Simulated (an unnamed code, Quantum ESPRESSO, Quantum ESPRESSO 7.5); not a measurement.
## 1T-SrI2, 1 layer: biaxial strain by an ASE script

How do the band edges of 1T-SrI2, 1 layer move against the vacuum when the sheet is stretched?

Program: Quantum ESPRESSO 7.5. Level of theory: plane-wave DFT, PBE, GBRV ultrasoft pseudopotentials (geometry by the unnamed code with PAW datasets; geometry under PBE). Results are calculated unless marked as measured.

### 1. Set-up

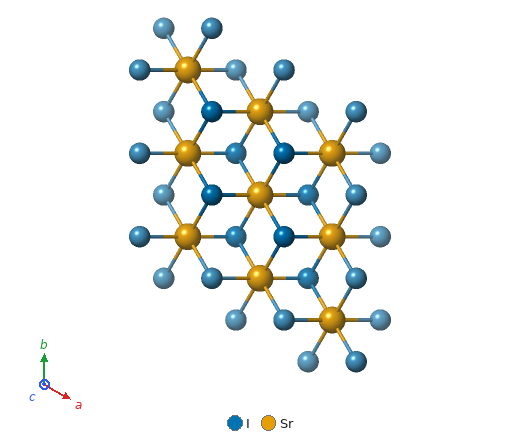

The starting structure, seen from above (iodine blue, strontium orange). 2×2×1 cells are drawn. Some periodic images of atoms are drawn too.

The cell holds 3 atoms: 2 I and 1 Sr. Cell: a = 4.522 Å, b = 4.522 Å, c = 18.912 Å, α = 90.0°, β = 90.0°, γ = 120.0°. It derives from SrI2. Vacuum lies along c.

This sheet is a model structure: its symmetry is held, and its stability is not tested here.

### 2. Geometry from the unnamed code

A relaxation in the unnamed code fixes the structure of this slab for the runs on it.

Contents of input.yaml:

```yaml
crystal:
  lattice:
    - [4.522365, 0.0, 0.0]
    - [-2.2611825, 3.9164829752, 0.0]
    - [0.0, 0.0, 18.9123622117]
  atoms:
    - { symbol: I, position: [0.6666666667, 0.3333333333, 0.3965660088] }
    - { symbol: Sr, position: [0.0, 0.0, 0.5] }
    - { symbol: I, position: [0.3333333333, 0.6666666667, 0.6034339912] }
kpoints:
  mp_grid: { grid: [6, 6, 1] }
hamiltonian:
  xc: pbe
scf:
  occupations: { method: fermi_dirac, width: 0.05 }
  convergence: { dr2_threshold: 1.0e-08 }
efield:
  axis: 3
  dipole_correction: true
  ramp_position: 0.97
  ramp_width: 0.04
relax:
  f_tol: 0.01
  cell: { fix: [c, alpha, beta] }
output:
  write_potential: true
  write_density: true
  volumetric_format: npy
```

On the command line:

```bash
> dft run input.yaml --threads 4 --pin off --max-ram 8192MiB --backend cpu --events-out ev --progress --plain --runs-dir out
```

Numbers of over 12 decimals in the logs are rounded to 6 here.

Log:

```text
Warning: relax.cell: scf.convergence.dr2_threshold = 1e-8 eV is looser than the 3e-10 eV advised for a relaxation that steers and ends on the stress (1e-10 eV for each atom of the cell: 3). What an SCF threshold leaves in a stress goes as its square root, and in the free energy as the threshold itself, and one threshold admits the most on a small cell: [figures from the program's tests cut] Set scf.convergence.dr2_threshold to 3e-10 eV or tighter. The threshold is an SCF's pass mark: one that does not reach it within its budget of iterations ends unconverged, or closes short of it on a stop that the run arms, and scf.convergence.dr2_threshold's page says what that costs each kind of run
Engine: dft, aarch64-unknown-linux-gnu
Pseudopotentials: kind: paw
Pseudopotential: I, paw, valence charge 17, recommended cutoff 420 eV (normal), I.paw
Pseudopotential: Sr, paw, valence charge 10, recommended cutoff 420 eV (normal), Sr.paw
Functional definition: PBE
  parameter kappa = 0.804
  parameter beta = 0.066725
  exchange = pbe_x(kappa = kappa, mu = beta*pi^2/3)
  correlation = pbe_c(beta = beta)
Crystal: 3 atoms, lattice volume = 334.971 Å³
Basis set: ecut = 420 eV, 6537 PW (Γ), exchange–correlation on 64×64×256 points (8 copies of the dense FFT grid, shifted against one another)
Bands: 27, of which v1, the nominal top of the filled ones, is band 22 counted from 1 (21 counted from 0)
Symmetry: 6 space group operations
k-points: 7 of 36 (time reversal used)
Non-local potential: I, projectors of the file, l = 0: 2, l = 1: 2, l = 2: 2, l = 3: 2
Non-local potential: Sr, projectors of the file, l = 0: 3, l = 1: 2, l = 2: 2
PAW form: soft (Blöchl's): semilocal exchange-correlation on the pseudo side does not see the compensation charge
PAW one-centre angular grid: I, 590 points (default); XC on 64 Gauss nodes
PAW one-centre angular grid: Sr, 110 points (default); XC on 64 Gauss nodes
Initial density: superposition of atomic densities (neutral atoms: chi_scale 0, normalization atom), corrected by the library's trained network
Initial wavefunctions: pseudopotential atomic-orbital guess
Functional: x = pbe(κ = 0.804, μ = 0.219515), c = pbe(β = 0.066725)
SCF iter   1: F=—  HF=-18575.116780 eV  |F-HF|=—  |Δ(HF+E_count)|=         —  Δρ=5.12e-4  dr2=4.25e-3  ethr=1.77e-3  p=0.000 e·Å  D=7.92e-5 V/Å  ΔV_dip=-0.00 eV  dr2_dipole=1.14e-8  V_vac-E_F(+/−)=4.74/4.74 eV  ⟨swp⟩=14.6  Hψ=1368  notcnv=0
efield: sawtooth ramp at fractional position 0.9700 (set: `efield.ramp_position`, or a place that a band, a saddle search or an elastic batch's reference lends), width 0.0400; the density the first Hamiltonian is built on has a dipole p = 0.000 e·Å; the dipole correction subtracts the counter field D = 7.92e-5 V/Å, which shifts the + side's vacuum level by -0.00 eV against the − side's; the planar-averaged density in the ramp window peaks in size at 1.4e-5 e/Å³
preconditioner: auto → Resta (q_TF=auto, 1.945 Å⁻¹)  ε∞=1.8  [insulator: Δε(μ)=3.801 eV  Ē_g=9.052 eV  σ=0.050 eV  W_gap=1.00  n_scr=52 (ndim 8)  ℏωp=8.1 eV  f_vac=0.611  D(μ)=0.00/eV (n_scr^D=0)  ε∞_Penn≈1.8  vacuum switching on, ρ_ref=5.9e-3 e/Å³]
SCF iter   2: F=—  HF=-18575.121529 eV  |F-HF|=—  |Δ(HF+E_count)|=   4.75e-3  Δρ=4.74e-4  dr2=3.37e-3  ethr=9.67e-6  p=0.000 e·Å  D=3.40e-5 V/Å  ΔV_dip=-0.00 eV  dr2_dipole=6.34e-11  V_vac-E_F(+/−)=4.81/4.81 eV  ⟨swp⟩=3.0  Hψ=453  notcnv=0  defer=6
SCF iter   3: F=—  HF=-18575.120964 eV  |F-HF|=—  |Δ(HF+E_count)|=   5.65e-4  Δρ=2.36e-4  dr2=5.74e-4  ethr=7.67e-6  p=0.000 e·Å  D=3.32e-5 V/Å  ΔV_dip=-0.00 eV  dr2_dipole=6.12e-10  V_vac-E_F(+/−)=4.79/4.79 eV  ⟨swp⟩=2.0  Hψ=216  notcnv=0  defer=7
SCF iter   4: F=—  HF=-18575.121122 eV  |F-HF|=—  |Δ(HF+E_count)|=   1.58e-4  Δρ=1.03e-4  dr2=6.52e-5  ethr=1.30e-6  p=0.000 e·Å  D=1.96e-5 V/Å  ΔV_dip=-0.00 eV  dr2_dipole=1.32e-10  V_vac-E_F(+/−)=4.79/4.79 eV  ⟨swp⟩=2.0  Hψ=234  notcnv=0  defer=7
SCF iter   5: F=—  HF=-18575.121231 eV  |F-HF|=—  |Δ(HF+E_count)|=   1.09e-4  Δρ=6.71e-5  dr2=8.56e-5  ethr=1.48e-7  p=0.000 e·Å  D=8.20e-6 V/Å  ΔV_dip=-0.00 eV  dr2_dipole=6.11e-12  V_vac-E_F(+/−)=4.79/4.79 eV  ⟨swp⟩=2.0  Hψ=238  notcnv=0  defer=7
SCF iter   6: F=—  HF=-18575.121210 eV  |F-HF|=—  |Δ(HF+E_count)|=   2.07e-5  Δρ=1.71e-5  dr2=5.13e-6  ethr=1.48e-7  p=0.000 e·Å  D=6.96e-6 V/Å  ΔV_dip=-0.00 eV  dr2_dipole=1.60e-11  V_vac-E_F(+/−)=4.80/4.80 eV  ⟨swp⟩=2.0  Hψ=222  notcnv=0  defer=7
SCF iter   7: F=—  HF=-18575.121353 eV  |F-HF|=—  |Δ(HF+E_count)|=   1.43e-4  Δρ=1.89e-6  dr2=1.56e-8  ethr=1.17e-8  p=0.000 e·Å  D=1.08e-5 V/Å  ΔV_dip=-0.00 eV  dr2_dipole=8.42e-11  V_vac-E_F(+/−)=4.80/4.80 eV  ⟨swp⟩=2.3  Hψ=263  notcnv=0  defer=7
SCF iter   8: F=-18575.121353 eV  HF=-18575.121353 eV  |F-HF|=1.09e-9  |Δ(HF+E_count)|=   2.43e-8  Δρ=5.02e-7  dr2=1.60e-9  ethr=2.27e-11  p=0.000 e·Å  D=5.92e-6 V/Å  ΔV_dip=-0.00 eV  dr2_dipole=2.05e-10  V_vac-E_F(+/−)=4.80/4.80 eV  ⟨swp⟩=10.6  Hψ=1331  notcnv=0
SCF 1 converged in 8 iterations: F = -18575.121353 eV  dr2 = 1.60e-9
  greatest PAW one-centre occupation: 0.999 electrons in one spin orbital (limit 2), on the I atom at site 2 (counted from 0), in its partial waves of l = 2
relax step   1: F+E_penalty+E_count = -18575.12135289 eV  Δ(F+E_penalty+E_count) = +0.000e0 eV  max|allowed force component| = 1.425e-2 eV/Å  Δτ_max = 0.0000 Å  P = +0.472 GPa  Ω = 334.971 Å³  fix = [c, alpha, beta]  reactions: c -0.027 GPa  (8 SCF iters, accepted)
Crystal: 3 atoms, lattice volume = 352.332 Å³
Basis set: ecut = 420 eV, 6969 PW (Γ), exchange–correlation on 64×64×256 points (8 copies of the dense FFT grid, shifted against one another)
Initial density: handed on by an earlier stage of this run
Initial wavefunctions: those handed on with the density
iter 1 solved again at ethr=1.06e-5 eV; its pass at ethr=3.10e-3 eV (dr2=4.66e-3 eV) is discarded
SCF iter   1: F=—  HF=-18575.182584 eV  |F-HF|=—  |Δ(HF+E_count)|=         —  Δρ=1.17e-3  dr2=4.32e-3  ethr=1.06e-5  p=0.000 e·Å  D=5.11e-7 V/Å  ΔV_dip=-0.00 eV  dr2_dipole=5.21e-10  V_vac-E_F(+/−)=4.71/4.71 eV  ⟨swp⟩=4.3  Hψ=1533  notcnv=0
[...]
relax step   3: F+E_penalty+E_count = -18575.20299943 eV  Δ(F+E_penalty+E_count) = -2.034e-2 eV  max|allowed force component| = 2.075e-1 eV/Å  Δτ_max = 0.0110 Å  P = -0.238 GPa  Ω = 380.479 Å³  energy of the carried Pulay correction = -1.071e-3 eV  fix = [c, alpha, beta]  reactions: c -0.327 GPa  (7 SCF iters, accepted)
[...]
relax step   4: F+E_penalty+E_count = -18575.21622640 eV  Δ(F+E_penalty+E_count) = -1.323e-2 eV  max|allowed force component| = 6.477e-2 eV/Å  Δτ_max = 0.1255 Å  P = +0.034 GPa  Ω = 387.830 Å³  energy of the carried Pulay correction = -1.231e-3 eV  fix = [c, alpha, beta]  reactions: c +0.094 GPa  (7 SCF iters, accepted)
[...]
relax step   5: F+E_penalty+E_count = -18575.21906348 eV  Δ(F+E_penalty+E_count) = -2.837e-3 eV  max|allowed force component| = 4.424e-3 eV/Å  Δτ_max = 0.0400 Å  P = +0.002 GPa  Ω = 382.629 Å³  energy of the carried Pulay correction = -1.118e-3 eV  fix = [c, alpha, beta]  reactions: c +0.007 GPa  (6 SCF iters, accepted)
Basis set: ecut = 420 eV, 7383 PW (Γ), exchange–correlation on 72×72×256 points (8 copies of the dense FFT grid, shifted against one another)
Initial wavefunctions: pseudopotential atomic-orbital guess (no wavefunctions were taken with the density)
iter 1 solved again at ethr=4.91e-6 eV; its pass at ethr=3.10e-3 eV (dr2=2.16e-3 eV) is discarded
SCF iter   1: F=—  HF=-18575.167615 eV  |F-HF|=—  |Δ(HF+E_count)|=         —  Δρ=7.50e-4  dr2=1.13e-4  ethr=4.91e-6  p=-0.000 e·Å  D=-8.58e-6 V/Å  ΔV_dip=0.00 eV  dr2_dipole=1.58e-13  V_vac-E_F(+/−)=4.70/4.70 eV  ⟨swp⟩=3.1  Hψ=1867  notcnv=0
efield: sawtooth ramp at fractional position 0.9700 (set: `efield.ramp_position`, or a place that a band, a saddle search or an elastic batch's reference lends), width 0.0400; the density the first Hamiltonian is built on has a dipole p = -0.000 e·Å; the dipole correction subtracts the counter field D = -8.58e-6 V/Å, which shifts the + side's vacuum level by +0.00 eV against the − side's; the planar-averaged density in the ramp window peaks in size at 8.5e-6 e/Å³
preconditioner: auto → Resta (q_TF=auto, 1.903 Å⁻¹)  ε∞=1.7  [insulator: Δε(μ)=4.348 eV  Ē_g=8.892 eV  σ=0.050 eV  W_gap=1.00  n_scr=52 (ndim 8)  ℏωp=7.6 eV  f_vac=0.633  D(μ)=0.00/eV (n_scr^D=0)  ε∞_Penn≈1.7  vacuum switching on, ρ_ref=5.7e-3 e/Å³]
SCF iter   2: F=—  HF=-18575.202554 eV  |F-HF|=—  |Δ(HF+E_count)|=   3.49e-2  Δρ=3.76e-4  dr2=2.58e-5  ethr=2.56e-7  p=-0.000 e·Å  D=-8.68e-6 V/Å  ΔV_dip=0.00 eV  dr2_dipole=5.08e-13  V_vac-E_F(+/−)=4.71/4.71 eV  ⟨swp⟩=3.0  Hψ=308  notcnv=0
SCF iter   3: F=—  HF=-18575.214762 eV  |F-HF|=—  |Δ(HF+E_count)|=   1.22e-2  Δρ=1.86e-4  dr2=8.25e-6  ethr=5.87e-8  p=-0.000 e·Å  D=-8.90e-6 V/Å  ΔV_dip=0.00 eV  dr2_dipole=5.75e-13  V_vac-E_F(+/−)=4.71/4.71 eV  ⟨swp⟩=3.1  Hψ=317  notcnv=0
SCF iter   4: F=—  HF=-18575.219891 eV  |F-HF|=—  |Δ(HF+E_count)|=   5.13e-3  Δρ=3.55e-5  dr2=1.51e-6  ethr=1.88e-8  p=-0.000 e·Å  D=-8.34e-6 V/Å  ΔV_dip=0.00 eV  dr2_dipole=3.59e-12  V_vac-E_F(+/−)=4.70/4.70 eV  ⟨swp⟩=3.4  Hψ=345  notcnv=0
SCF iter   5: F=—  HF=-18575.220131 eV  |F-HF|=—  |Δ(HF+E_count)|=   2.39e-4  Δρ=4.31e-6  dr2=5.90e-8  ethr=3.44e-9  p=-0.000 e·Å  D=-9.20e-6 V/Å  ΔV_dip=0.00 eV  dr2_dipole=3.93e-12  V_vac-E_F(+/−)=4.70/4.70 eV  ⟨swp⟩=3.1  Hψ=385  notcnv=0
SCF iter   6: F=-18575.220135 eV  HF=-18575.220135 eV  |F-HF|=1.64e-7  |Δ(HF+E_count)|=   4.02e-6  Δρ=7.75e-7  dr2=4.69e-9  ethr=2.27e-11  p=-0.000 e·Å  D=-8.32e-6 V/Å  ΔV_dip=0.00 eV  dr2_dipole=4.19e-12  V_vac-E_F(+/−)=4.70/4.70 eV  ⟨swp⟩=16.0  Hψ=1618  notcnv=0
SCF 6 converged in 6 iterations: F = -18575.220135 eV  dr2 = 4.69e-9
relax step   6: F+E_penalty+E_count = -18575.22013497 eV  Δ(F+E_penalty+E_count) = -1.071e-3 eV  max|allowed force component| = 4.362e-3 eV/Å  Δτ_max = 0.0000 Å  P = +0.004 GPa  Ω = 382.629 Å³  fix = [c, alpha, beta]  reactions: c +0.007 GPa  stress off target by 2.04e-3 GPa on what of the cell is left free  SCF on the basis re-selected at this cell (its energy is not comparable with the rows above)  (6 SCF iters)
basis re-selected at this cell: Δ(F+E_penalty+E_count) = -1.071e-3 eV, ΔP = +0.002 GPa vs the last step (what re-selecting the basis moved, of the pressure what is left beyond the Pulay correction that the steps carried, after the strain that the cell walked since its last selection, with what the two solves' SCF thresholds leave and, on support functions, any second-order correction that the steps lacked; it is no measure of the basis error at this ecutwfc). The dense FFT grid was sized anew with the basis: this SCF ran on 36×36×128 points, the steps before it on 32×32×128, so part of this shift can come from that change (see relax.cell in the input reference). [rest of the remark cut]
WARN: The output density's exchange-correlation potential varies sharply where the density is thin. Do not read a vacuum level from v_tot or v_xc, or from such a field of the output density. On a cell that repeats whose density bears no net charge and no dipole along the vacuum's axis use v_es (v_loc + v_h of the components); under efield.dipole_correction with no amplitude use v_es + v_field, which holds any externa [...]
SCF converged after 6 iterations
Free energy (F): -18575.220135 eV
Harris-Foulkes:  -18575.220135 eV  (|F-HF|=1.64e-7)
Internal energy: -18575.220135 eV  (E = F + TS)
E sigma→0 (E₀):  -18575.220135 eV
Fermi energy:    -1.045010 eV
Dipole field:    D = -0.000010 V/Å  (p = -0.000022 e·Å, saw-weighted, corrected)
Work function:   Φ+ = 4.6997 eV   Φ− = 4.6995 eV
Levels:          The Fermi level and band energies are counted from a zero that moves with the ramp; work functions are not
--- Per-component energies (eV) ---
  E_band       = -1212.661575
  E_kinetic    = 621.192426
  E_local      = -18327.298888  (includes V_loc(G=0)·N_el)
  E_nonlocal   = 21.380276
  E_hartree    = 8883.431350
  E_xc         = -428.956191
  E_vxc        = -418.493553  (∫ρ·V_xc dr)
  E_paw        = -12328.582846  (= ΣΔE_a)
  E_vpaw       = -876.301745  (= ΣTr[D̂ρ^β])
  E_aug_tail   = -0.000019  (compensation charges beyond the density's cutoff)
  E_efield     = 0.000000  (sawtooth field / dipole correction)
  E_vefield    = 0.000086  (∫n·V_field dr)
  E_ewald      = 2983.613759
  E_smearing   = -0.000000  (= −TS)
  E_closure    = 0.000000  (closes the sum)
  Σ components = -18575.220135   (vs F -18575.220135, Δ=0.00e0)
--- Forces (eV/Å), atoms counted from 1 ---
  atom   1  I      0.00000000     0.00000000    -0.00435977
  atom   2  Sr     0.00000000    -0.00000000    -0.00000158
  atom   3  I      0.00000000    -0.00000000     0.00436199
  max |Σ_I F_I| component: 6.37e-7 eV/Å
--- Stress (GPa, compression-positive) ---
        0.002043       0.000000       0.000000
        0.000000       0.002043       0.000000
        0.000000       0.000000       0.006510
  P = ⅓ Tr σ = 0.0035 GPa (0.035 kbar)
--- Band table (eV; the first three rows and the last of 7) ---
  k-point 0: bands = [... 18 lower, -3.8747, -3.3515, -3.2450, -3.2450, 1.2925, 1.9189, 1.9189, 2.3495, ... 1 higher]
  k-point 1: bands = [... 18 lower, -3.8626, -3.6217, -3.3571, -3.2588, 1.5494, 2.0426, 2.2122, 2.3770, ... 1 higher]
  k-point 2: bands = [... 18 lower, -3.8845, -3.8307, -3.5698, -3.3833, 1.2421, 2.5697, 2.8366, 2.8436, ... 1 higher]
  k-point 6: bands = [... 18 lower, -4.3337, -3.8200, -3.6797, -3.6797, 2.1775, 2.3710, 2.3710, 3.5979, ... 1 higher]
--- Relaxed structure (5 steps of the walk, 5 accepted, 1 SCFs on fresh bases) ---
  F+E_penalty+E_count = -18575.22013497 eV   max|allowed force component| = 4.362e-3 eV/Å   (the final SCF, on the basis selected at the relaxed cell)
  cell:  # Å, volume = 382.6286 Å³
    - [4.833376, 0.0, 0]
    - [-2.416688, 4.185826, 0]
    - [0, 0, 18.9123622117]
  atoms:
    - { symbol: I, position: [0.666667, 0.333333, 0.405406] }
    - { symbol: Sr, position: [0, 0, 0.500000] }
    - { symbol: I, position: [0.333333, 0.666667, 0.594594] }
```

Elapsed: 8 s, on 4 threads of Arm Neoverse V2, shared host; peak memory 0.71 GiB; 30 s of CPU time.

Step by step:

| step | energy less that of the first step (eV) | largest force component (eV/Å) | pressure (GPa) | volume (Å³) |
| --- | --- | --- | --- | --- |
| 1 | 0.0000 | 0.0142 | 0.47 | 334.97 |
| 2 | -0.0613 | 0.0265 | 0.31 | 352.33 |
| 3 | -0.0816 | 0.2075 | -0.24 | 380.48 |
| 4 | -0.0949 | 0.0648 | 0.03 | 387.83 |
| 5 | -0.0977 | 0.0044 | 0.00 | 382.63 |
| 6* | -0.0988 | 0.0044 | 0.00 | 382.63 |

Relaxation steps marked * repeat the geometry before them on a plane-wave basis chosen anew for their cell, so energy and pressure can jump there.

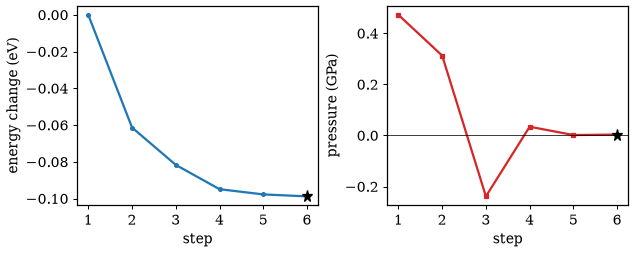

Energy and pressure along the relaxation. Stars mark steps on a basis chosen anew.

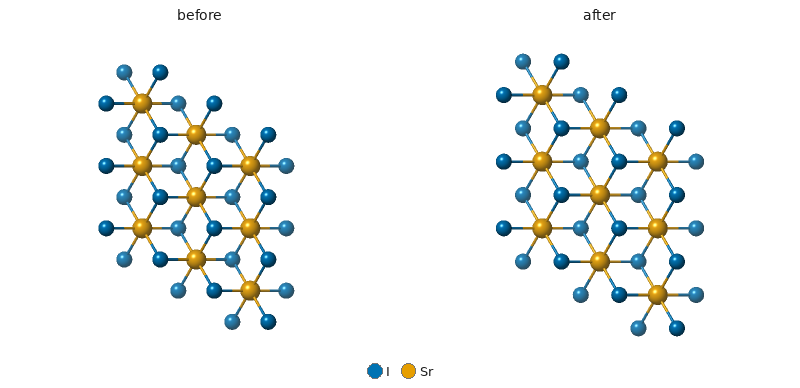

Before and after, at one scale.

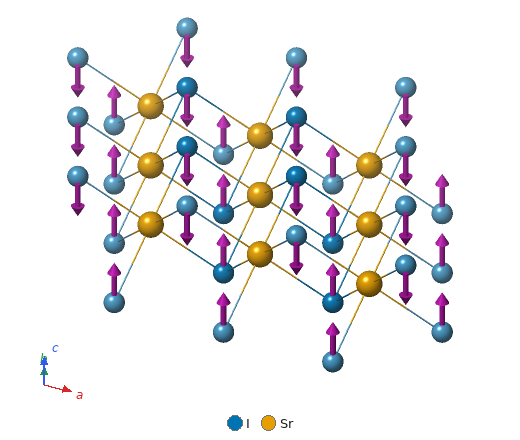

Displacements in the relaxation, exaggerated, measured against the changing cell; the longest in the cell stands for 0.17 Å. 2×2×1 cells are drawn. Some periodic images of atoms are drawn too.

| cell as run | before | after | change |
| --- | --- | --- | --- |
| a (Å) | 4.522 | 4.833 | +6.9 % |
| b (Å) | 4.522 | 4.833 | +6.9 % |

The atoms that moved most (Å, along periodic axes as changes of fractional coordinates times the final cell, across vacuum about the mean position):

| atom | dx | dy | dz | length |
| --- | --- | --- | --- | --- |
| I3 | 0.000 | 0.000 | -0.167 | 0.167 |
| I1 | 0.000 | 0.000 | 0.167 | 0.167 |

The relaxed structure:

```cif
data_structure
_symmetry_space_group_name_H-M 'P 1'
_symmetry_Int_Tables_number 1
_cell_length_a 4.8334
_cell_length_b 4.8334
_cell_length_c 18.9124
_cell_angle_alpha 90.000
_cell_angle_beta 90.000
_cell_angle_gamma 120.000
_cell_volume 382.63
loop_
_atom_site_label
_atom_site_type_symbol
_atom_site_fract_x
_atom_site_fract_y
_atom_site_fract_z
_atom_site_occupancy
I1 I 0.66667 0.33333 0.40541 1
Sr2 Sr 0.00000 0.00000 0.50000 1
I3 I 0.33333 0.66667 0.59459 1
```

Read from the output:

| Property | Result |
| --- | --- |
| free energy | -18575.2201 eV |
| Fermi energy | -1.045 eV |
| gap by band count | 4.349 eV |
| symmetry operations | 6 |
| dipole along the normal | -2.18e-5 e·Å |
| vacuum level at the upper face over a Fermi level inside the gap | 4.700 eV |
| vacuum level at the lower face over a Fermi level inside the gap | 4.699 eV |

[end of part 1 of 2]

[Logs are printed without paths, hosts, clocks, repeated set-up lines and the standing remarks that a program may print on its own settings, such as how far it seeks lower states.]

[Hosts, paths, dates, database ids (printed as entryN), source tags and the programs' standing remarks are cut or masked in the printed files.]

[Maps of the electrostatic potential energy from the unnamed code leave out the sawtooth potential of an applied field or a dipole correction, so their vacuum need not be flat; planar profiles and work functions include it.]
